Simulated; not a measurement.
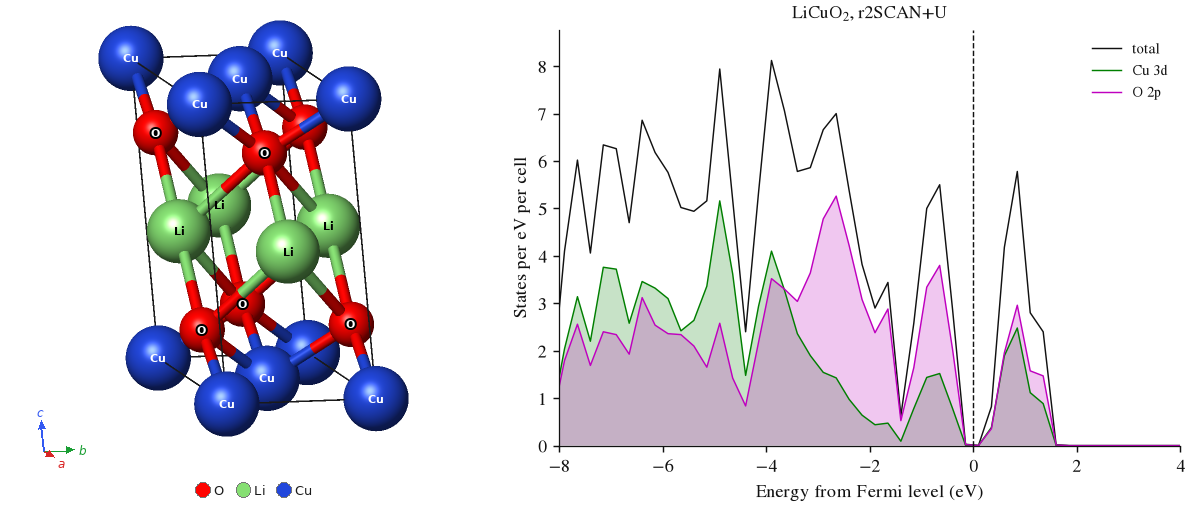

Density of states, beside the structure. Energies are counted from the Fermi level. The partial curves are projected on Löwdin-orthogonalised atomic shells.

The material is LiCuO2, space group C2/m, 8 atoms in the cell; a = 6.34 Å, b = 2.92 Å, c = 5.12 Å, α = 91.45°, β = 126.28°, γ = 110.95°.

Level of theory: DFT with r2SCAN, PAW plane waves, U = 3.24 eV, J = 0.51 eV on Cu d, spin-polarised, 4×7×5 k mesh, Gaussian smearing of 0.1 eV.

Question: Where is the centre of the Cu 3d band?

Answer: Over the range shown, the centre of the Cu 3d weight lies 4.5 eV below the Fermi level, and about 90 % of the shell is filled.

The structure was built from a prototype or by substitution, so it need not be a known phase. The atoms aren't at rest in this cell (largest force 2.5 eV/Å), so the relaxed material can differ. The cell is at 20 GPa in this functional.

Timing: the run behind this (8 atoms in its input) took 3.7 min of wall time on one thread (processor not recorded). The program was a development build.
